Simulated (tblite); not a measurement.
**Run report: C₃H₁₀FNSi₂, geometry relaxation (part 1 of 2)**

System: C₃H₁₀FNSi₂.
Method: GFN2-xTB geometry optimisation, gas phase (tblite 0.8.0).

It belongs to a series of runs on one base structure; here: H on C replaced by CH2SiH3.

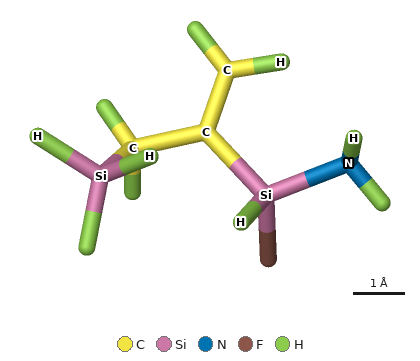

*The structure as given in the input (stick view, seen at a tilt).*

Bond lengths as drawn: C–C 1.33 to 1.50 Å, C–H 1.08 to 1.14 Å, C–Si 1.83 to 1.88 Å, F–Si 1.71 Å, H–N 1.03 to 1.04 Å, H–Si 1.45 to 1.50 Å and N–Si 1.79 Å.

**Input**
```
{"job": {"kind": "relax", "xc": "GFN2-xTB", "basis": "xTB"}, "charge": 0, "multiplicity": 1}
C     -0.258400    -1.289500     1.421700
C     -0.018900    -0.685800     0.263200
C      1.298300    -0.911000    -0.429000
Si     2.160700     0.745300    -0.624900
Si    -1.283400     0.420200    -0.462100
N     -2.713600     0.630100     0.599100
F     -1.813200    -0.236400    -1.951200
H      0.437300    -1.952800     1.928700
H     -1.235600    -1.081700     1.877800
H      1.892900    -1.674800     0.052900
H      0.983800    -1.302100    -1.448100
H      2.154400     1.145200    -2.017100
H      1.506400     1.720400     0.272100
H      3.554200     0.487500    -0.139900
H     -0.645500     1.713300    -0.711600
H     -3.502900     0.952700     0.015000
H     -2.523700     1.331500     1.343600
```

The first line tells a small driver script what to run in tblite; the rest is the geometry in Å.

Launched with:
```bash
OMP_NUM_THREADS=1 python <driver script> task.json out
```

**Output**
```
step      E/eV     max force
  0    -616.47788    2.173
  1    -616.71772    1.280
  2    -616.79962    0.697
  3    -616.83826    0.917
  4    -616.88394    0.570
  5    -616.90847    0.545
  6    -616.92862    0.481
  7    -616.94824    0.536
  8    -616.96002    0.355
  9    -616.96988    0.268
 10    -616.97688    0.253
 11    -616.98438    0.276
 12    -616.99256    0.289
 13    -617.00024    0.241
 14    -617.00632    0.170
 15    -617.01058    0.131
 16    -617.01359    0.131
 17    -617.01624    0.162
 18    -617.01876    0.152
 19    -617.02126    0.121
 20    -617.02379    0.142
 21    -617.02629    0.137
 22    -617.02878    0.128
 23    -617.03111    0.127
 24    -617.03310    0.101
 25    -617.03486    0.102
 26    -617.03655    0.124
 27    -617.03840    0.140
 28    -617.04050    0.122
 29    -617.04252    0.120
 30    -617.04423    0.087
 31    -617.04570    0.094
 32    -617.04694    0.103
 33    -617.04799    0.086
 34    -617.04878    0.062
 35    -617.04928    0.052
 36    -617.04967    0.046
 37    -617.05010    0.055
 38    -617.05061    0.054
 39    -617.05113    0.053
 40    -617.05155    0.054
 41    -617.05191    0.055
 42    -617.05237    0.053
 43    -617.05307    0.065
 44    -617.05394    0.069
 45    -617.05481    0.069
 46    -617.05563    0.075
 47    -617.05654    0.081
 48    -617.05765    0.088
 49    -617.05880    0.085
 50    -617.05973    0.082
 51    -617.06061    0.100
 52    -617.06174    0.095
 53    -617.06324    0.126
 54    -617.06479    0.108
 55    -617.06593    0.070
 56    -617.06680    0.089
 57    -617.06773    0.089
 58    -617.06882    0.098
 59    -617.06967    0.071
 60    -617.06988    0.070
 61    -617.07052    0.041
 62    -617.07078    0.044
 63    -617.07125    0.057
 64    -617.07182    0.064
 65    -617.07245    0.043
 66    -617.07289    0.041
 67    -617.07320    0.046
 68    -617.07359    0.050
 69    -617.07415    0.071
 70    -617.07493    0.071
 71    -617.07561    0.071
 72    -617.07657    0.065
 73    -617.07730    0.070
 74    -617.07849    0.064
 75    -617.07952    0.070
 76    -617.08045    0.066
 77    -617.08111    0.055
 78    -617.08176    0.090
 79    -617.08263    0.088
 80    -617.08391    0.071
 81    -617.08473    0.068
 82    -617.08558    0.061
 83    -617.08622    0.050
 84    -617.08681    0.067
 85    -617.08740    0.073
 86    -617.08816    0.077
 87    -617.08945    0.081
 88    -617.09009    0.092
 89    -617.09118    0.069
 90    -617.09201    0.081
 91    -617.09284    0.079
 92    -617.09348    0.118
 93    -617.09427    0.082
 94    -617.09508    0.079
 95    -617.09563    0.053
 96    -617.09613    0.061
 97    -617.09697    0.071
 98    -617.09780    0.072
 99    -617.09812    0.059
100    -617.09889    0.053
101    -617.09932    0.062
102    -617.09993    0.062
103    -617.10029    0.070
104    -617.10074    0.045
105    -617.10116    0.051
106    -617.10162    0.040
107    -617.10208    0.039
108    -617.10251    0.038
109    -617.10280    0.056
110    -617.10297    0.028
111    -617.10310    0.031
112    -617.10324    0.033
113    -617.10338    0.027
114    -617.10350    0.025
115    -617.10360    0.024
116    -617.10366    0.019
117    -617.10372    0.015
118    -617.10379    0.017
119    -617.10385    0.019
120    -617.10393    0.026
121    -617.10402    0.023
122    -617.10408    0.016
123    -617.10413    0.013
124    -617.10416    0.017
125    -617.10420    0.020
126    -617.10426    0.025
127    -617.10435    0.027
128    -617.10444    0.020
129    -617.10451    0.022
130    -617.10456    0.021
131    -617.10460    0.016
132    -617.10462    0.012
133    -617.10465    0.013
134    -617.10469    0.021
135    -617.10474    0.026
136    -617.10480    0.025
137    -617.10487    0.019
138    -617.10495    0.017
139    -617.10500    0.018
140    -617.10503    0.018
141    -617.10505    0.012
142    -617.10507    0.008
```

**Trajectory as extended XYZ (Å, eV, eV/Å), 13 of the 143 frames kept, from step=0 to step=142**
```
17
Properties=species:S:1:pos:R:3:forces:R:3 step=0 energy=-616.47788
C    -0.2584   -1.2895    1.4217   -0.8170   0.2090   0.4290
C    -0.0189   -0.6858    0.2632    1.0180  -1.2990   0.7550
C     1.2983   -0.9110   -0.4290   -1.5080  -0.2850  -1.4710
Si    2.1607    0.7453   -0.6249    1.0420   0.0510   0.5560
Si   -1.2834    0.4202   -0.4621   -1.9190   0.3670  -0.9510
N    -2.7136    0.6301    0.5991    0.8220   0.7220  -0.9330
F    -1.8132   -0.2364   -1.9512    0.4990   0.8190   1.6680
H     0.4373   -1.9528    1.9287   -0.2320   0.2180  -0.1420
H    -1.2356   -1.0817    1.8778    0.6580  -0.4240   0.1160
H     1.8929   -1.6748    0.0529    0.0100  -0.0700   0.1520
H     0.9838   -1.3021   -1.4481    0.6690   0.2810   0.8660
H     2.1544    1.1452   -2.0171   -0.0070   0.2060  -0.2000
H     1.5064    1.7204    0.2721    0.2970  -0.0360  -0.1610
H     3.5542    0.4875   -0.1399   -0.3790   0.2760  -0.2010
H    -0.6455    1.7133   -0.7116   -0.2430   0.0040  -0.4290
H    -3.5029    0.9527    0.0150    0.4940  -0.2380   0.7570
H    -2.5237    1.3315    1.3436   -0.4030  -0.8030  -0.8110
17
Properties=species:S:1:pos:R:3:forces:R:3 step=12 energy=-616.99256
C    -0.2864   -1.3069    1.4602   -0.0330   0.0960   0.0420
C    -0.0658   -0.7069    0.2937    0.1820  -0.0630  -0.0190
C     1.2317   -0.9197   -0.4420   -0.0280   0.1050  -0.0410
Si    2.2247    0.7118   -0.6023   -0.0440  -0.0040  -0.0270
Si   -1.2987    0.4988   -0.4941    0.2470  -0.1150   0.0950
N    -2.6790    0.6801    0.5084   -0.0030  -0.0260  -0.0070
F    -1.8491   -0.1510   -1.8652   -0.0710  -0.0170  -0.0280
H     0.4248   -1.9687    1.9417   -0.0060   0.0580  -0.2040
H    -1.2014   -1.1568    2.0087   -0.0370   0.0390  -0.0340
H     1.8386   -1.6845    0.0578   -0.1540   0.1080  -0.0130
H     1.0243   -1.2928   -1.4523   -0.0530   0.0600   0.1540
H     2.1918    1.1917   -1.9896    0.0230  -0.0400   0.0600
H     1.6376    1.7400    0.2622    0.0460   0.0050   0.0440
H     3.6071    0.5224   -0.1713    0.0970  -0.0790  -0.0160
H    -0.6760    1.7490   -0.9378   -0.0560  -0.0910  -0.0540
H    -3.5521    0.8942    0.0558   -0.0460   0.0110   0.0310
H    -2.5792    1.2115    1.3564   -0.0650  -0.0480   0.0160
17
Properties=species:S:1:pos:R:3:forces:R:3 step=24 energy=-617.03310
C    -0.2934   -1.2676    1.4525   -0.0100   0.0100   0.0420
C    -0.0683   -0.6420    0.3041    0.0140  -0.0240   0.0170
C     1.2163   -0.8596   -0.4278    0.0860  -0.0130  -0.0230
Si    2.2841    0.7124   -0.5797    0.0660   0.0760   0.0050
Si   -1.3163    0.5096   -0.5051   -0.0460  -0.0690  -0.0400
N    -2.6969    0.6521    0.5009    0.0090   0.0150  -0.0180
F    -1.9201   -0.1971   -1.8293    0.0070  -0.0200  -0.0230
H     0.4246   -1.9536    1.8771    0.0330   0.0050   0.0280
H    -1.2004   -1.1347    2.0126   -0.0880   0.0280   0.0130
H     1.7935   -1.6369    0.0749    0.0060  -0.0800   0.0040
H     0.9894   -1.2246   -1.4295   -0.0040  -0.0150  -0.0670
H     2.2347    1.1909   -1.9629    0.0270   0.0430   0.0020
H     1.7621    1.7462    0.3206    0.0600   0.0020   0.0090
H     3.6769    0.4244   -0.2128   -0.0640  -0.0180  -0.0200
H    -0.6994    1.7145   -1.0555   -0.0460   0.0290   0.0150
H    -3.5744    0.8696    0.0574   -0.0140   0.0270   0.0450
H    -2.6191    1.1083    1.3926   -0.0370   0.0030   0.0110
17
Properties=species:S:1:pos:R:3:forces:R:3 step=36 energy=-617.04967
C    -0.3005   -1.2263    1.4541    0.0000   0.0080   0.0080
C    -0.0701   -0.6232    0.2933    0.0060   0.0110   0.0100
C     1.2217   -0.8328   -0.4358   -0.0320  -0.0240  -0.0140
Si    2.3378    0.7144   -0.5641   -0.0190  -0.0300   0.0050
Si   -1.3625    0.4768   -0.5250    0.0200   0.0080  -0.0110
N    -2.7315    0.6347    0.4953    0.0120  -0.0420  -0.0120
F    -1.9580   -0.2800   -1.8238   -0.0070   0.0010  -0.0250
H     0.4181   -1.8926    1.9101    0.0110   0.0290   0.0060
H    -1.2257   -1.0913    1.9882    0.0130  -0.0060   0.0110
H     1.7807   -1.6379    0.0478   -0.0060   0.0040   0.0010
H     0.9954   -1.1694   -1.4496   -0.0070   0.0020  -0.0180
H     2.2930    1.2544   -1.9242   -0.0150   0.0200  -0.0090
H     1.9218    1.7519    0.3808   -0.0230  -0.0040   0.0400
H     3.7131    0.3184   -0.2555    0.0450  -0.0060   0.0040
H    -0.7914    1.6958   -1.0954   -0.0050   0.0030  -0.0070
H    -3.6133    0.8880    0.0802    0.0220   0.0100   0.0290
H    -2.6358    1.0310    1.4135   -0.0170   0.0160  -0.0190
17
Properties=species:S:1:pos:R:3:forces:R:3 step=47 energy=-617.05654
C    -0.2862   -1.1706    1.4683    0.0070  -0.0360  -0.0140
C    -0.0807   -0.6094    0.2813    0.0600   0.0140   0.0200
C     1.2087   -0.8294   -0.4517   -0.0210  -0.0340  -0.0260
Si    2.3604    0.6976   -0.5393   -0.0580  -0.0530   0.0200
Si   -1.3850    0.4606   -0.5560    0.0050  -0.0630  -0.0020
N    -2.7413    0.5879    0.4874    0.0070   0.0430  -0.0210
F    -1.9776   -0.3048   -1.8514    0.0020  -0.0080  -0.0040
H     0.4572   -1.8004    1.9373   -0.0090   0.0140  -0.0030
H    -1.2110   -1.0538    2.0085    0.0430   0.0500  -0.0170
H     1.7472   -1.6598    0.0126    0.0100   0.0370   0.0160
H     0.9770   -1.1411   -1.4721   -0.0040   0.0190  -0.0270
H     2.2868    1.3143   -1.8675   -0.0150   0.0000   0.0330
H     1.9753    1.6783    0.4784    0.0000   0.0030   0.0150
H     3.7399    0.2661   -0.2899   -0.0140   0.0010  -0.0110
H    -0.8491    1.6870   -1.1392    0.0350   0.0270  -0.0090
H    -3.6135    0.8923    0.0872   -0.0330  -0.0130  -0.0020
H    -2.6152    0.9973    1.3964   -0.0170  -0.0010   0.0310
17
Properties=species:S:1:pos:R:3:forces:R:3 step=59 energy=-617.06967
C    -0.2308   -1.0468    1.4859    0.0310   0.0190  -0.0130
C    -0.0874   -0.5910    0.2452    0.0030  -0.0010   0.0530
C     1.1799   -0.8435   -0.5110   -0.0070  -0.0160   0.0170
Si    2.3677    0.6536   -0.4614    0.0040   0.0060  -0.0150
Si   -1.4180    0.4274   -0.6149   -0.0050  -0.0640   0.0090
N    -2.7558    0.5708    0.4457   -0.0110  -0.0340  -0.0100
F    -2.0048   -0.3760   -1.8903   -0.0010  -0.0050   0.0320
H     0.5425   -1.6239    1.9736   -0.0120  -0.0110  -0.0170
H    -1.1204   -0.8725    2.0669    0.0050   0.0010  -0.0320
H     1.6915   -1.7088   -0.0842    0.0000  -0.0090   0.0210
H     0.9482   -1.0907   -1.5481   -0.0050   0.0390   0.0000
H     2.2153    1.4534   -1.6804   -0.0020   0.0080   0.0360
H     2.0804    1.4874    0.7132    0.0200  -0.0500  -0.0470
H     3.7464    0.1560   -0.3798   -0.0300   0.0240  -0.0090
H    -0.8958    1.6400   -1.2378    0.0210   0.0460  -0.0040
H    -3.6500    0.8616    0.0891   -0.0030   0.0100  -0.0400
H    -2.6159    0.9151    1.3783   -0.0070   0.0360   0.0200
```

The GFN2-xTB geometry optimisation behind this (17 atoms in its input) needed 1.8 s (wall time) on one thread of Arm Neoverse N1, with a peak memory of 0.18 GiB. The host was shared with other jobs.
